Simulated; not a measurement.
```yaml
crystal:
  lattice:
    - [0.00000, 0.00000, 3.40979]
    - [0.00000, 3.79477, 0.00000]
    - [-3.79477, 0.00000, 0.00000]
  atoms:
    - { symbol: Yb, position: [0.00000, 0.00000, 0.99534] }
    - { symbol: Ag, position: [0.50000, 0.50000, 0.50747] }
```

Space group Pmm2; a generated structure, not necessarily the stable one; built by placing these elements on a known structure type; changed on purpose from its base cell (mode 4 frozen in at -0.027 Å, strain +e along z and -e/2 along x and y -0.0700); computed without spin polarisation; no Hubbard U on the f states and no spin–orbit coupling.

Level of theory: DFT PBE, scalar-relativistic, plane waves, PAW.

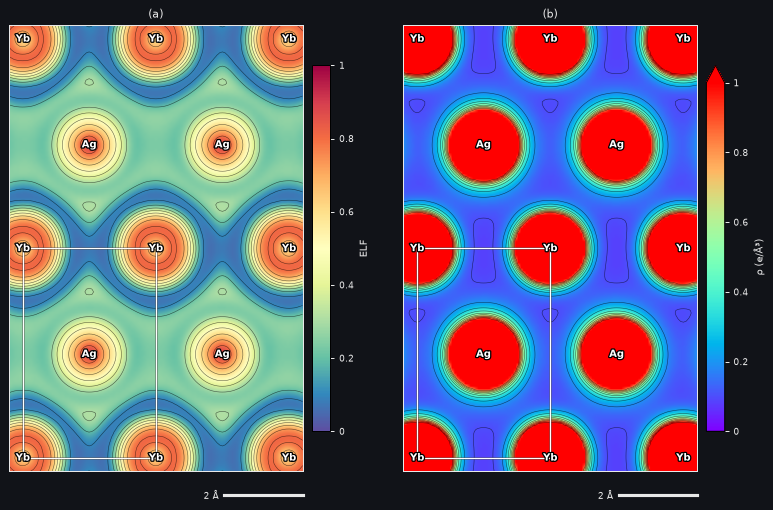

YbAg. (a) ELF; (b) valence charge density (pseudo) on the (011) plane of the conventional cell.

Core electrons are frozen (PAW), and the valence fields are smoothed inside the atomic spheres.

> What does the map show?

- Atoms in the plane: Yb and Ag.
- Yb–Ag (3.15 Å): ρ at the midpoint is about 0.15 e/Å³; the ELF is about 0.15 at the midpoint (no localised pair shows between them).
- Ag–Ag (3.41 Å): ρ is about 0.12 e/Å³ halfway; the ELF is about 0.25 at the midpoint (no shared electron pair shows on this line).
- Yb–Yb (3.41 Å): the density is about 0.08 e/Å³ at the midpoint; the ELF is about 0.10 at the midpoint (no shared electron pair shows on this line).
- Yb–Ag (3.21 Å): the density is about 0.13 e/Å³ at the midpoint; the ELF is about 0.15 at the midpoint; no shared electron pair shows on this line.
- Between the atoms the lowest density in this plane is 0.08 e/Å³.
- The features right at Yb and Ag lie inside the PAW spheres, where the map follows smoothed inner orbitals and isn't to be read closely.

Cost: the PBE single point behind this (2 atoms in its input) took 16 s on 2 threads of Intel Xeon 6975P-C (Granite Rapids). Command: `dft run input.yaml --threads 2 --pin off --max-ram 5120MiB --backend cpu --events-out ev --progress --plain --runs-dir out`. The host was shared, and the program was a development build.
